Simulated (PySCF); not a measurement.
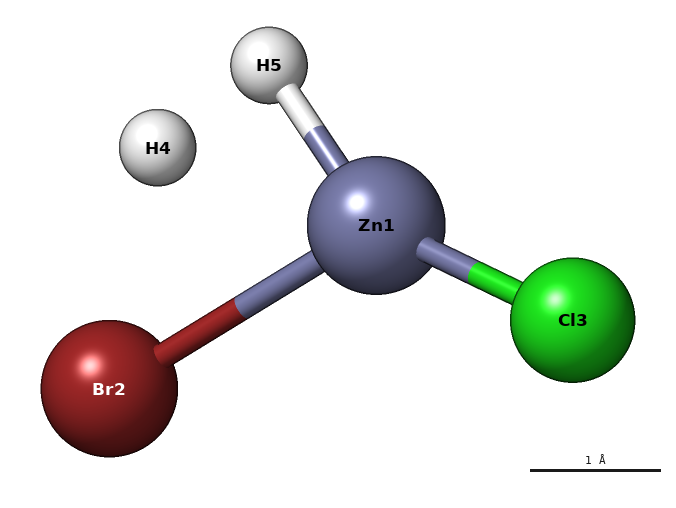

Simulated data, not a measurement (program: PySCF).

Atoms carry their numbers in the input. Geometry: start.

What are the angles Br2–Zn1–Cl3, Br2–Zn1–H5, Cl3–Zn1–H5?

| angle | degrees |
| --- | --- |
| Br2–Zn1–Cl3 | 130.1 |
| Br2–Zn1–H5 | 76.8 |
| Cl3–Zn1–H5 | 153.0 |

Timing: the PBE0-D4/def2-SVP run behind this (5 atoms in its input) needed 47 s (wall time) on 4 threads of Arm Neoverse V1. The host was shared, so the time is rough.
